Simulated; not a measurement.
# Ir3O: geometry relaxation

System: Ir3O (4 atoms in the cell).
Method: DFT, PBE, paw_fr, spin-orbit coupling.

The structure was made by swapping elements on the sites of another compound; it need not be a known phase. The run did not end well.

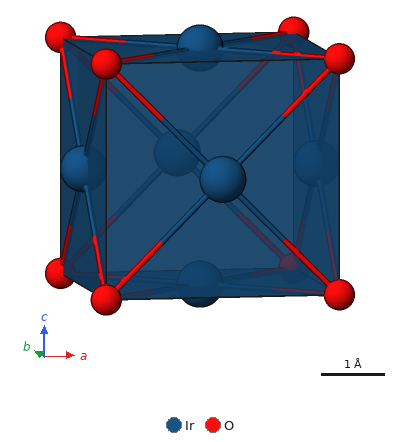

Fig. 1: The structure as given in the input (polyhedral view of the cell of the calculation, seen slightly off an axis; polyhedra are completed across the faces of the cell).

## What the run reported

- outcome: stopped at the time limit
- space group (tolerance 0.01 Å): Pm-3m (221)
- hardware: 1 thread of Intel Xeon (Granite Rapids), 192 GiB of memory available, shared host
- wall time: 5.8 min
- peak memory: 1 GiB

## What went wrong

Settings chosen away from the usual ones: scf.eigensolver.kind set to davidson; hamiltonian.pseudopotentials set to {"kind": "paw_fr"}; magnetization set to {"noncollinear": true, "spin_orbit": true} (from {"spin_polarized": true}). The run was cut off by its time limit, so the output is incomplete.

## The input
```yaml
crystal:
  lattice:
    - [3.8153996997, 0.0, 0.0]
    - [0.0, 3.8153996997, 0.0]
    - [0.0, 0.0, 3.8153996997]
  atoms:
    - { symbol: Ir, position: [0.0, 0.5, 0.5], spin: 0.74, spin_axis: [0, 0, 1] }
    - { symbol: Ir, position: [0.5, 0.0, 0.5], spin: 0.74, spin_axis: [0, 0, 1] }
    - { symbol: Ir, position: [0.5, 0.5, 0.0], spin: 0.74, spin_axis: [0, 0, 1] }
    - { symbol: O, position: [0.0, 0.0, 0.0], spin: 0.95, spin_axis: [0, 0, 1] }
basis:
  ecutwfc: 420
kpoints:
  mp_grid: { grid: [12, 12, 12] }
hamiltonian:
  xc: pbe
  pseudopotentials: { kind: paw_fr }
scf:
  occupations: { method: gaussian, width: 0.1 }
  eigensolver: { kind: davidson }
output:
  forces: true
  eigenvalues: true
  stress: true
magnetization:
  noncollinear: true
  spin_orbit: true
relax:
  adjacent_minimum: "off"
  f_tol: 0.01
  max_steps: 80
  cell: { stress_tol: 0.05 }
```

Run as:
```bash
dft run input.yaml --threads 1 --pin off --max-ram 2560MiB --backend cpu --events-out ev --progress --plain --runs-dir out
```

## Output
```
Engine: dft, x86_64-unknown-linux-gnu
Pseudopotentials: kind: paw_fr
Pseudopotential: Ir, paw_fr, valence charge 17, recommended cutoff 420 eV (normal), Ir.paw#standard-fr
Pseudopotential: O, paw_fr, valence charge 6, recommended cutoff 420 eV (normal), O.paw#standard-fr
Functional definition: PBE
  parameter kappa = 0.804
  parameter beta = 0.06672455060314922
  exchange = pbe_x(kappa = kappa, mu = beta*pi^2/3)
  correlation = pbe_c(beta = beta)
Crystal: 4 atoms, lattice volume = 55.542 Å³
Basis set: ecut = 420 eV, 1045 PW (Γ), exchange–correlation on 54×54×54 points (8 copies of the dense FFT grid, shifted against one another)
Bands: 70, of which v1, the nominal top of the filled ones, is band 57 counted from 1 (56 counted from 0)
Symmetry: 8 space group operations + 8 with time reversal
Magnetic group: BNS 123.345 (UNI 1005), of the structure as read, at distance tolerance 3.8e-5 Å
k-points: 196 of 1728 (time reversal used)
Projection manifold: j_resolved (fully-relativistic pseudo-atomic orbitals)
Non-local potential: Ir, projectors of the file, l = 0: 3, l = 1: 4, l = 2: 4, l = 3: 2
Non-local potential: O, projectors of the file, l = 0: 2, l = 1: 4, l = 2: 2
PAW form: soft (Blöchl's): semilocal exchange-correlation on the pseudo side does not see the compensation charge
PAW one-centre angular grid: Ir, 590 points (default); XC on 64 Gauss nodes
PAW one-centre angular grid: O, 110 points (default); XC on 64 Gauss nodes
Initial density: superposition of atomic densities (chi_scale 0.1, normalization cell, long waves kept (reshape's long-wave potential 0.02 eV rms))
Starting moments: Σ|m| = 3.17 μB on 4 of 4 sites
Initial wavefunctions: pseudopotential atomic-orbital guess
Functional: x = pbe(κ = 0.804, μ = 0.2195149727645171), c = pbe(β = 0.06672455060314922)
iter 1 solved again at ethr=7.46e-2 eV; its pass at ethr=1.00e-1 eV (dr2=4.25e1 eV) is discarded
SCF iter   1: F=—  HF=-36465.649837 eV  |F-HF|=—  |Δ(HF+E_count)|=         —  Δρ=2.25e-1  dr2=4.25e1  dr2_m=8.17e-1  ethr=7.46e-2  |M|=7.97e-1 ∫|m|=8.26e-1 μB  |m|>n=0.0e0 m-floor=0.0e0 τ_xc=0.0e0 mc-row=0.0e0  β_m=0.30  ⟨swp⟩=2.0  Hψ=72016  notcnv=0
preconditioner: auto → Kerker (q_TF=auto, 2.740 Å⁻¹)  [metal: Δε(μ)=0.003 eV  Ē_g=7.163 eV  σ=0.100 eV  W_gap=0.02  n_scr=18 (ndim 8)  ℏωp=28.6 eV  f_vac=0.000  D(μ)=3.49/eV (n_scr^D=32)]
spin=Noncollinear: Kerker preconditioning applied to the charge; magnetization (m_x, m_y, m_z) channels mix plain (no charge-response kernel on spin).
iter 2 solved again at ethr=5.98e-3 eV; its pass at ethr=7.46e-2 eV (dr2=3.41e0 eV) is discarded
SCF iter   2: F=—  HF=-36462.342234 eV  |F-HF|=—  |Δ(HF+E_count)|=    3.31e0  Δρ=8.83e-2  dr2=3.58e0  dr2_m=1.31e-1  ethr=5.98e-3  |M|=2.06e0 ∫|m|=2.07e0 μB  |m|>n=0.0e0 m-floor=0.0e0 τ_xc=8.8e-4 mc-row=0.0e0  β_m=0.30  ⟨swp⟩=2.7  Hψ=55384  notcnv=0  defer=34
SCF iter   3: F=—  HF=-36462.009817 eV  |F-HF|=—  |Δ(HF+E_count)|=   3.32e-1  Δρ=2.31e-2  dr2=4.25e-1  dr2_m=6.49e-2  ethr=5.98e-3  |M|=2.04e0 ∫|m|=2.05e0 μB  |m|>n=0.0e0 m-floor=0.0e0 τ_xc=1.9e-3 mc-row=0.0e0  β_m=1.00  ⟨swp⟩=2.1  Hψ=27416  notcnv=0  defer=4
SCF iter   4: F=—  HF=-36461.952828 eV  |F-HF|=—  |Δ(HF+E_count)|=   5.70e-2  Δρ=1.03e-2  dr2=1.01e-1  dr2_m=4.52e-3  ethr=7.46e-4  |M|=2.11e0 ∫|m|=2.13e0 μB  |m|>n=0.0e0 m-floor=0.0e0 τ_xc=2.9e-3 mc-row=0.0e0  β_m=1.00  ⟨swp⟩=3.6  Hψ=32730  notcnv=0  defer=60
SCF iter   5: F=—  HF=-36461.941722 eV  |F-HF|=—  |Δ(HF+E_count)|=   1.11e-2  Δρ=6.99e-3  dr2=1.51e-2  dr2_m=3.65e-3  ethr=1.77e-4  |M|=2.23e0 ∫|m|=2.25e0 μB  |m|>n=0.0e0 m-floor=0.0e0 τ_xc=4.8e-3 mc-row=0.0e0  β_m=1.00  ⟨swp⟩=2.4  Hψ=25815  notcnv=0  defer=23
SCF iter   6: F=—  HF=-36461.944400 eV  |F-HF|=—  |Δ(HF+E_count)|=   2.68e-3  Δρ=2.99e-3  dr2=1.02e-3  dr2_m=1.86e-3  ethr=2.66e-5  |M|=2.31e0 ∫|m|=2.33e0 μB  |m|>n=0.0e0 m-floor=0.0e0 τ_xc=7.2e-3 mc-row=0.0e0  β_m=1.00  ⟨swp⟩=3.0  Hψ=28548  notcnv=0  defer=6
SCF iter   7: F=—  HF=-36461.946670 eV  |F-HF|=—  |Δ(HF+E_count)|=   2.27e-3  Δρ=2.07e-3  dr2=3.42e-4  dr2_m=1.01e-3  ethr=1.79e-6  |M|=2.37e0 ∫|m|=2.39e0 μB  |m|>n=0.0e0 m-floor=0.0e0 τ_xc=9.3e-3 mc-row=0.0e0  β_m=1.00  ⟨swp⟩=3.0  Hψ=27964  notcnv=0
SCF iter   8: F=—  HF=-36461.948193 eV  |F-HF|=—  |Δ(HF+E_count)|=   1.52e-3  Δρ=1.49e-3  dr2=3.79e-4  dr2_m=5.83e-4  ethr=6.01e-7  |M|=2.40e0 ∫|m|=2.43e0 μB  |m|>n=0.0e0 m-floor=0.0e0 τ_xc=1.1e-2 mc-row=0.0e0  β_m=0.30  ⟨swp⟩=3.2  Hψ=30910  notcnv=0
Mixer restart at iter 8: flushing history
spin-set hold released at iteration 8 (site moments contracting): the magnetisation degrees of freedom join the quasi-Newton model from the next iteration; the mixer history was flushed
SCF iter   9: F=—  HF=-36461.949228 eV  |F-HF|=—  |Δ(HF+E_count)|=   1.04e-3  Δρ=1.73e-3  dr2=5.63e-5  dr2_m=5.75e-4  ethr=6.01e-7  |M|=2.42e0 ∫|m|=2.44e0 μB  |m|>n=0.0e0 m-floor=0.0e0 τ_xc=1.2e-2 mc-row=0.0e0  β_m=0.65  ⟨swp⟩=3.0  Hψ=26341  notcnv=0
SCF iter  10: F=—  HF=-36461.950431 eV  |F-HF|=—  |Δ(HF+E_count)|=   1.20e-3  Δρ=1.75e-3  dr2=1.88e-4  dr2_m=4.46e-4  ethr=9.87e-8  |M|=2.45e0 ∫|m|=2.47e0 μB  |m|>n=0.0e0 m-floor=0.0e0 τ_xc=1.4e-2 mc-row=0.0e0  β_m=0.82  ⟨swp⟩=4.0  Hψ=35829  notcnv=0
SCF iter  11: F=—  HF=-36461.951109 eV  |F-HF|=—  |Δ(HF+E_count)|=   6.78e-4  Δρ=1.31e-3  dr2=1.03e-4  dr2_m=2.19e-4  ethr=9.87e-8  |M|=2.51e0 ∫|m|=2.53e0 μB  |m|>n=0.0e0 m-floor=0.0e0 τ_xc=1.7e-2 mc-row=0.0e0  β_m=0.91  ⟨swp⟩=4.1  Hψ=38894  notcnv=0
SCF iter  12: F=—  HF=-36461.951413 eV  |F-HF|=—  |Δ(HF+E_count)|=   3.05e-4  Δρ=9.81e-4  dr2=1.06e-3  dr2_m=4.23e-5  ethr=9.87e-8  |M|=2.55e0 ∫|m|=2.58e0 μB  |m|>n=0.0e0 m-floor=0.0e0 τ_xc=1.8e-2 mc-row=0.0e0  β_m=0.31  ⟨swp⟩=4.0  Hψ=37051  notcnv=0  defer=1  recentre
SCF iter  13: F=—  HF=-36461.951267 eV  |F-HF|=—  |Δ(HF+E_count)|=   1.47e-4  Δρ=7.32e-4  dr2=1.57e-6  dr2_m=6.86e-5  ethr=9.87e-8  |M|=2.53e0 ∫|m|=2.56e0 μB  |m|>n=0.0e0 m-floor=0.0e0 τ_xc=1.8e-2 mc-row=0.0e0  β_m=0.85  ⟨swp⟩=3.0  Hψ=31907  notcnv=0
SCF iter  14: F=—  HF=-36461.951377 eV  |F-HF|=—  |Δ(HF+E_count)|=   1.10e-4  Δρ=4.47e-5  dr2=1.24e-7  dr2_m=4.57e-7  ethr=2.76e-9  |M|=2.58e0 ∫|m|=2.61e0 μB  |m|>n=0.0e0 m-floor=0.0e0 τ_xc=1.8e-2 mc-row=0.0e0  β_m=0.92  ⟨swp⟩=5.0  Hψ=46353  notcnv=0
SCF iter  15: F=—  HF=-36461.951377 eV  |F-HF|=—  |Δ(HF+E_count)|=   4.94e-7  Δρ=7.59e-6  dr2=2.01e-8  dr2_m=1.37e-8  ethr=2.18e-10  |M|=2.58e0 ∫|m|=2.61e0 μB  |m|>n=0.0e0 m-floor=0.0e0 τ_xc=1.8e-2 mc-row=0.0e0  β_m=0.96  ⟨swp⟩=3.4  Hψ=36782  notcnv=0
SCF iter  16: F=-36461.951377 eV  HF=-36461.951377 eV  |F-HF|=8.51e-10  |Δ(HF+E_count)|=   1.29e-8  Δρ=2.13e-6  dr2=3.15e-10  dr2_m=1.47e-9  ethr=3.53e-11  |M|=2.58e0 ∫|m|=2.61e0 μB  |m|>n=0.0e0 m-floor=0.0e0 τ_xc=1.8e-2 mc-row=0.0e0  ⟨swp⟩=3.0  Hψ=29661  notcnv=0
SCF 1 converged in 16 iterations: F = -36461.951377 eV  dr2 = 3.15e-10
  Residual-converged pass: ⟨swp⟩=2.0  Hψ=18456  notcnv=0  max |occ|·‖R‖ = 6.6e-6 eV (tolerance 6.7e-6 eV)  dr2=3.19e-10  dr2_m=1.47e-9  dr2_onsite=1.83e-10  max |Δocc| = 2.5e-9
  greatest PAW one-centre occupation: 1.000 electrons in one spin orbital (limit 2), on the Ir atom at site 2 (counted from 0), in its partial waves of l = 0
relax step   1: F+E_penalty+E_count = -36461.95137729 eV  Δ(F+E_penalty+E_count) = +0.000e0 eV  max|allowed force component| = 1.626e-17 eV/Å  Δτ_max = 0.0000 Å  P = +1.003 GPa  Ω = 55.542 Å³  (16 SCF iters, dr2 threshold 1.00e-7 eV, accepted)
Crystal: 4 atoms, lattice volume = 56.117 Å³
Projection manifold: j_resolved (fully-relativistic pseudo-atomic orbitals)
Initial density: handed on by an earlier stage of this run
Starting moments: Σ|m| = 3.17 μB on 4 of 4 sites; this step starts from the density that it was given
Initial wavefunctions: those handed on with the density
iter 1 solved again at ethr=7.35e-6 eV; its pass at ethr=1.00e-1 eV (dr2=4.19e-3 eV) is discarded
SCF iter   1: F=—  HF=-36461.949917 eV  |F-HF|=—  |Δ(HF+E_count)|=         —  Δρ=2.03e-3  dr2=4.25e-3  dr2_m=2.06e-4  ethr=7.35e-6  |M|=2.62e0 ∫|m|=2.65e0 μB  |m|>n=0.0e0 m-floor=0.0e0 τ_xc=1.8e-2 mc-row=0.0e0  β_m=0.30  ⟨swp⟩=4.1  Hψ=69165  notcnv=0
preconditioner: auto → Kerker (q_TF=auto, 2.735 Å⁻¹)  [metal: Δε(μ)=0.002 eV  Ē_g=6.929 eV  σ=0.100 eV  W_gap=0.01  n_scr=18 (ndim 8)  ℏωp=28.5 eV  f_vac=0.000  D(μ)=6.39/eV (n_scr^D=80)]
spin=Noncollinear: Kerker preconditioning applied to the charge; magnetization (m_x, m_y, m_z) channels mix plain (no charge-response kernel on spin).
iter 2 solved again at ethr=5.33e-7 eV; its pass at ethr=7.35e-6 eV (dr2=3.04e-4 eV) is discarded
SCF iter   2: F=—  HF=-36461.949607 eV  |F-HF|=—  |Δ(HF+E_count)|=   3.10e-4  Δρ=8.95e-4  dr2=3.04e-4  dr2_m=9.21e-5  ethr=5.33e-7  |M|=2.61e0 ∫|m|=2.64e0 μB  |m|>n=0.0e0 m-floor=0.0e0 τ_xc=1.8e-2 mc-row=0.0e0  β_m=0.29  ⟨swp⟩=2.1  Hψ=50457  notcnv=0
SCF iter   3: F=—  HF=-36461.949589 eV  |F-HF|=—  |Δ(HF+E_count)|=   1.77e-5  Δρ=8.07e-4  dr2=1.96e-4  dr2_m=8.42e-5  ethr=5.33e-7  |M|=2.62e0 ∫|m|=2.65e0 μB  |m|>n=0.0e0 m-floor=0.0e0 τ_xc=1.8e-2 mc-row=0.0e0  β_m=0.25  ⟨swp⟩=2.0  Hψ=25206  notcnv=0
SCF iter   4: F=—  HF=-36461.949595 eV  |F-HF|=—  |Δ(HF+E_count)|=   6.01e-6  Δρ=6.72e-4  dr2=1.09e-4  dr2_m=5.84e-5  ethr=3.43e-7  |M|=2.63e0 ∫|m|=2.65e0 μB  |m|>n=0.0e0 m-floor=0.0e0 τ_xc=1.9e-2 mc-row=0.0e0  β_m=0.43  ⟨swp⟩=2.0  Hψ=25201  notcnv=0
SCF iter   5: F=—  HF=-36461.949618 eV  |F-HF|=—  |Δ(HF+E_count)|=   2.31e-5  Δρ=3.77e-4  dr2=3.38e-5  dr2_m=1.83e-5  ethr=1.91e-7  |M|=2.64e0 ∫|m|=2.67e0 μB  |m|>n=0.0e0 m-floor=0.0e0 τ_xc=1.9e-2 mc-row=0.0e0  β_m=0.47  ⟨swp⟩=3.0  Hψ=27776  notcnv=0
SCF iter   6: F=—  HF=-36461.949636 eV  |F-HF|=—  |Δ(HF+E_count)|=   1.72e-5  Δρ=1.36e-4  dr2=7.00e-6  dr2_m=2.38e-6  ethr=5.93e-8  |M|=2.66e0 ∫|m|=2.69e0 μB  |m|>n=0.0e0 m-floor=0.0e0 τ_xc=1.9e-2 mc-row=0.0e0  β_m=0.74  ⟨swp⟩=3.0  Hψ=31232  notcnv=0
SCF iter   7: F=—  HF=-36461.949638 eV  |F-HF|=—  |Δ(HF+E_count)|=   2.51e-6  Δρ=5.07e-5  dr2=1.64e-6  dr2_m=3.34e-7  ethr=1.23e-8  |M|=2.66e0 ∫|m|=2.69e0 μB  |m|>n=0.0e0 m-floor=0.0e0 τ_xc=1.9e-2 mc-row=0.0e0  β_m=0.87  ⟨swp⟩=3.0  Hψ=27607  notcnv=0
```

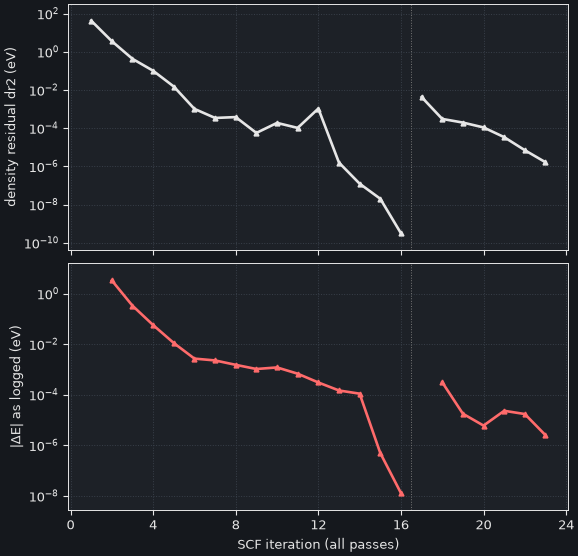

Fig. 2: Convergence of the self-consistent field: density residual dr2 and size of the energy change against the SCF iteration. Dotted lines part the SCF passes that the log prints in full.
